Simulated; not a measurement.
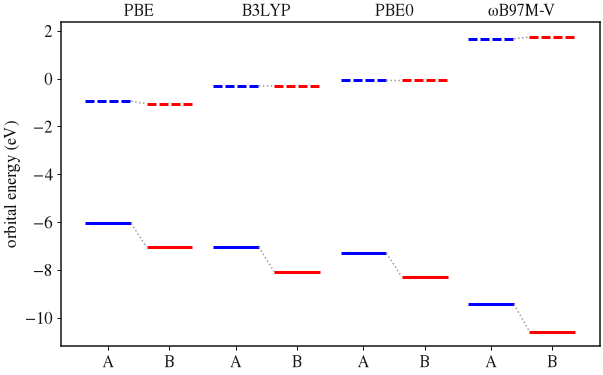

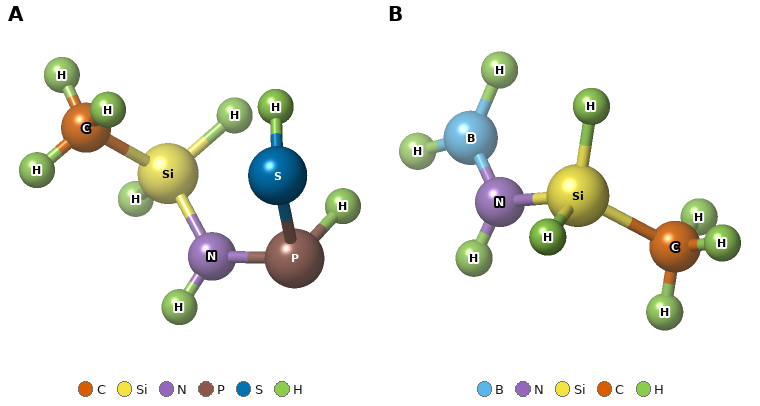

One change: A, CH₈NPSSi (SMILES C[SiH2]NPS), becomes B, CH₈BNSi (SMILES BN[SiH2]C). PH₂S (bound through P) on N is replaced by BH₂. HOMO (solid) and LUMO (dashed) computed in def2-TZVPP at PBE0-D4/def2-TZVP geometries, both minima by their frequencies, gas phase. Empty levels above zero depend strongly on the basis.

**What does the change do to HOMO and LUMO?**

PBE: the HOMO falls by 0.98 eV, the LUMO falls by 0.11 eV, and the separation goes from 5.12 to 5.99 eV. B3LYP: the HOMO falls by 1.03 eV, the LUMO hardly moves, and the separation goes from 6.74 to 7.76 eV. PBE0: the HOMO falls by 1.00 eV, the LUMO hardly moves, and the separation goes from 7.22 to 8.22 eV. ωB97M-V: the HOMO falls by 1.14 eV, the LUMO rises by 0.07 eV, and the separation goes from 11.11 to 12.32 eV.

**Do the functionals agree on the effect?**

Not on every direction; the HOMO shift lies between −1.14 and −0.98 eV and the LUMO shift between −0.11 and 0.07 eV, while the separations themselves differ by up to 6.3 eV between functionals.

Note: one conformer of each flexible molecule.
